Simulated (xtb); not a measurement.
**GFN0-xTB run of C2H8AsBO (SMILES C[AsH]B(C)O)**

What is the vertical singlet–triplet gap of C2H8AsBO at GFN0-xTB? 

Program for the calculation: xtb 6.7.1.

16 further runs of the same task are left out: 16 set aside as unsound or not needed.

### 1 Starting point

C2H8AsBO: 13 atoms, total charge 0, spin state singlet. As SMILES, `C[AsH]B(C)O`. Geometry: a GFN2-xTB relaxation, a rough one for these elements and not checked as a minimum. This is one conformer, not always the lowest.

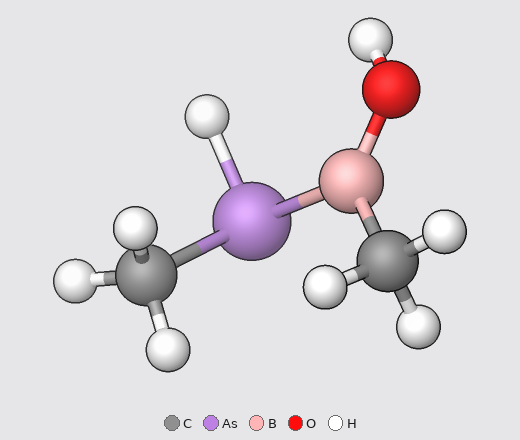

Viewed from a chosen angle; carbon grey, arsenic purple, boron pink, oxygen red, hydrogen white.

### 2 Energy and forces at GFN0-xTB

Contents of in.coord:

```
$coord angs
    -1.5487200     0.8496100     0.9041900  C
    -0.5060500     1.3636100    -0.7044700  As
     0.8933000    -0.1393400    -0.5822400  B
     0.4338500    -1.6563100    -0.5169300  C
     2.2091900     0.0877500    -0.5986500  O
    -0.9076000     0.5566700     1.7326500  H
    -2.1942800     0.0101400     0.6490900  H
    -2.1818600     1.6761300     1.2245000  H
     0.3843300     2.3515500     0.0374800  H
    -0.2209500    -1.8946800    -1.3559100  H
     1.2695700    -2.3510700    -0.5350600  H
    -0.1394800    -1.8522200     0.3891200  H
     2.5086900     0.9981700    -0.6437700  H
$end
```

Command:

```
$ xtb in.coord --grad --json --gfn 0 > in.out 2> xtb.err
```

Standard output (excerpt; [...] marks lines left out):

```text
* xtb version 6.7.1
[...]
          :  # basis functions                  42          :
[...]
          :  # electrons                        30          :
[...]
 Zeroth order Hamiltonian       ...        0 min,  0.000 sec ( 10.746%)
[...]
         ::                     SUMMARY                     ::
         :::::::::::::::::::::::::::::::::::::::::::::::::::::
         :: total energy             -15.767832843094 Eh    ::
         :: gradient norm              0.020740630133 Eh/a0 ::
         :: HOMO-LUMO gap              4.121917336851 eV    ::
         ::.................................................::
         :: H0 energy                -15.886107885284 Eh    ::
         :: repulsion energy           0.180259213816 Eh    ::
         :: electrostat energy        -0.037930226720 Eh    ::
         :: -> Gsolv                   0.000000000000 Eh    ::
         ::    -> Gsasa                0.000000000000 Eh    ::
         ::    -> Gshift               0.000000000000 Eh    ::
         :: dispersion energy         -0.003401088922 Eh    ::
         :: short-range corr.         -0.020652855983 Eh    ::
         :: add. restraining           0.000000000000 Eh    ::
         :: total charge              -0.000000000000 e     ::
         :::::::::::::::::::::::::::::::::::::::::::::::::::::
[...]
        15        2.0000           -0.3927818             -10.6881 (HOMO)
        16                         -0.2413042              -6.5662 (LUMO)
[...]
     #   Z          covCN         q      C6AA      α(0)
     1   6 C        3.691    -0.370    32.000     8.188
     2  33 As       2.836    -0.024   237.494    28.004
     3   5 B        2.629     0.097    34.328     9.625
     4   6 C        3.676    -0.275    29.456     7.864
     5   8 O        1.595    -0.508    22.929     6.475
     6   1 H        0.925     0.131     1.525     1.931
     7   1 H        0.925     0.127     1.554     1.950
     8   1 H        0.925     0.126     1.563     1.955
     9   1 H        0.969     0.059     2.202     2.319
    10   1 H        0.924     0.108     1.713     2.047
    11   1 H        0.925     0.139     1.469     1.895
    12   1 H        0.925     0.104     1.747     2.067
    13   1 H        0.805     0.284     0.770     1.378
[...]
     #   Z sym  total        # sym  WBO       # sym  WBO       # sym  WBO
 ---------------------------------------------------------------------------
     1   6 C    3.974 --     2 As   1.064     6 H    0.963     8 H    0.961
                             7 H    0.960
     2  33 As   3.026 --     1 C    1.064     9 H    0.958     3 B    0.871
     3   5 B    3.099 --     5 O    1.251     4 C    0.932     2 As   0.871
     4   6 C    3.894 --    11 H    0.979    12 H    0.971    10 H    0.971
                             3 B    0.932
     5   8 O    2.296 --     3 B    1.251    13 H    0.972
     6   1 H    0.982 --     1 C    0.963
     7   1 H    0.979 --     1 C    0.960
     8   1 H    0.984 --     1 C    0.961
     9   1 H    0.977 --     2 As   0.958
    10   1 H    0.983 --     4 C    0.971
    11   1 H    0.985 --     4 C    0.979
[...]
          | TOTAL ENERGY              -15.767832843094 Eh   |
          | GRADIENT NORM               0.020740630133 Eh/α |
          | HOMO-LUMO GAP               4.121917336851 eV   |
           -------------------------------------------------
[...]
```

Standard error:

```text
normal termination of xtb
```

Run time: 0.03 s. Hardware: 1 thread of Intel Xeon Platinum 8488C (Sapphire Rapids), shared host.

### 3 The triplet, same level

Contents of start.xyz:

```xyz
13

C     -1.54872     0.84961     0.90419
As    -0.50605     1.36361    -0.70447
B      0.89330    -0.13934    -0.58224
C      0.43385    -1.65631    -0.51693
O      2.20919     0.08775    -0.59865
H     -0.90760     0.55667     1.73265
H     -2.19428     0.01014     0.64909
H     -2.18186     1.67613     1.22450
H      0.38433     2.35155     0.03748
H     -0.22095    -1.89468    -1.35591
H      1.26957    -2.35107    -0.53506
H     -0.13948    -1.85222     0.38912
H      2.50869     0.99817    -0.64377
```

Command:

```
$ xtb start.xyz --grad --gfn0 -u 2 > xtb.out 2> xtb.err
```

Standard output (excerpt; [...] marks lines left out):

```text
* xtb version 6.7.1
[...]
[WARNING] Please study the warnings concerning your input carefully
-1- prog_main_parseArguments: The use of '--gfn0' is discouraged, please use '--gfn 0' next time
########################################################################
[...]
          :  # basis functions                  42          :
[...]
          :  # electrons                        30          :
[...]
 Zeroth order Hamiltonian       ...        0 min,  0.000 sec ( 10.972%)
[...]
         ::                     SUMMARY                     ::
         :::::::::::::::::::::::::::::::::::::::::::::::::::::
         :: total energy             -15.616355251069 Eh    ::
         :: gradient norm              0.072756268232 Eh/a0 ::
         :: HOMO-LUMO gap              0.519140504687 eV    ::
         ::.................................................::
         :: H0 energy                -15.734630293259 Eh    ::
         :: repulsion energy           0.180259213816 Eh    ::
         :: electrostat energy        -0.037930226720 Eh    ::
         :: -> Gsolv                   0.000000000000 Eh    ::
         ::    -> Gsasa                0.000000000000 Eh    ::
         ::    -> Gshift               0.000000000000 Eh    ::
         :: dispersion energy         -0.003401088922 Eh    ::
         :: short-range corr.         -0.020652855983 Eh    ::
         :: add. restraining           0.000000000000 Eh    ::
         :: total charge              -0.000000000000 e     ::
         :::::::::::::::::::::::::::::::::::::::::::::::::::::
[...]
        16        1.0000           -0.2413042              -6.5662 (HOMO)
        17        0.0000           -0.2222261              -6.0471 (LUMO)
[...]
          | TOTAL ENERGY              -15.616355251069 Eh   |
          | GRADIENT NORM               0.072756268232 Eh/α |
          | HOMO-LUMO GAP               0.519140504687 eV   |
           -------------------------------------------------
[...]
```

Standard error:

```text
normal termination of xtb
```

It took 0.03 s on 1 thread of Intel Xeon Platinum 8488C (Sapphire Rapids), shared host.

### 4 What came out

At GFN0-xTB:

```
                                        quantity         value
                           singlet: total energy  -15.76783 Eh
                          singlet: dipole moment        1.78 D
                            singlet: HOMO energy     -10.69 eV
                            singlet: LUMO energy      -6.57 eV
                          singlet: HOMO–LUMO gap       4.12 eV
                      singlet: dispersion energy  -8.93 kJ/mol
               singlet: largest force on an atom    0.720 eV/Å
         singlet: mean polarisability (D4 model)    75.7 bohr³
                           triplet: total energy  -15.61636 Eh
                          triplet: dipole moment        1.36 D
            triplet: HOMO energy (partly filled)      -6.57 eV
                            triplet: LUMO energy      -6.05 eV
                      triplet: dispersion energy  -8.93 kJ/mol
               triplet: largest force on an atom    2.565 eV/Å
         triplet: mean polarisability (D4 model)    75.7 bohr³
vertical energy of the triplet above the singlet      4.122 eV
```

In words: The method runs without spin polarisation, so open shells lack the exchange term that lowers high spin: such gaps come out too high and can have the wrong sign. The largest force (singlet) is 0.72 eV/Å: the shape isn't a stationary point for this species at this level. At this shape the triplet lies 4.12 eV (95 kcal/mol) above the singlet.
